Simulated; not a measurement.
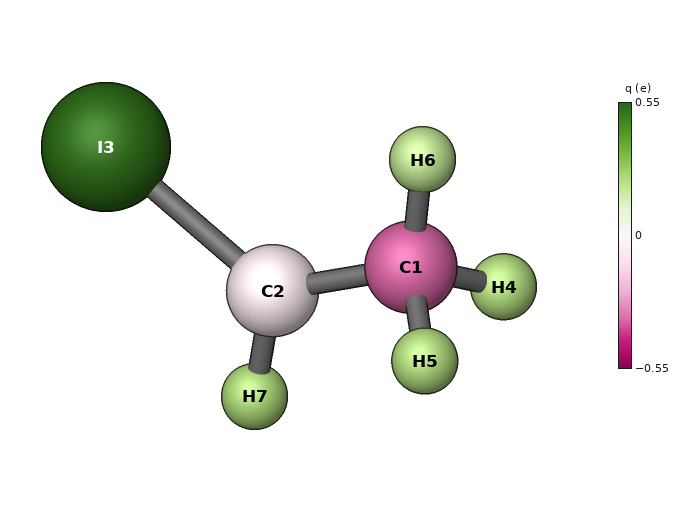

Atoms are coloured by their Mulliken charges. The species has charge +1 and is a spin singlet. The geometry was computed by an optimisation with PBE0-D4/def2-TZVP. No frequency run is at hand to confirm it as a minimum. Level of theory: RKS PBE0-D4/def2-TZVP, core potentials on I.

Question: Which atom carries the highest charge (most positive or least negative)?

Answer: I3 (0.52 e).

Question: And the lowest?

Answer: C1 (−0.35 e).

List the Mulliken charges.

| atom | value (e) |
| --- | --- |
| C1 | −0.35 |
| C2 | −0.06 |
| I3 | 0.52 |
| H4 | 0.23 |
| H5 | 0.23 |
| H6 | 0.20 |
| H7 | 0.23 |

Mulliken values depend strongly on the basis set and can even reverse the polarity of a bond.

The PBE0-D4/def2-TZVP relaxation behind this (7 atoms in its input) took 18 s of wall time on 2 threads of Arm Neoverse V2. The host was shared, and the program was a development build.
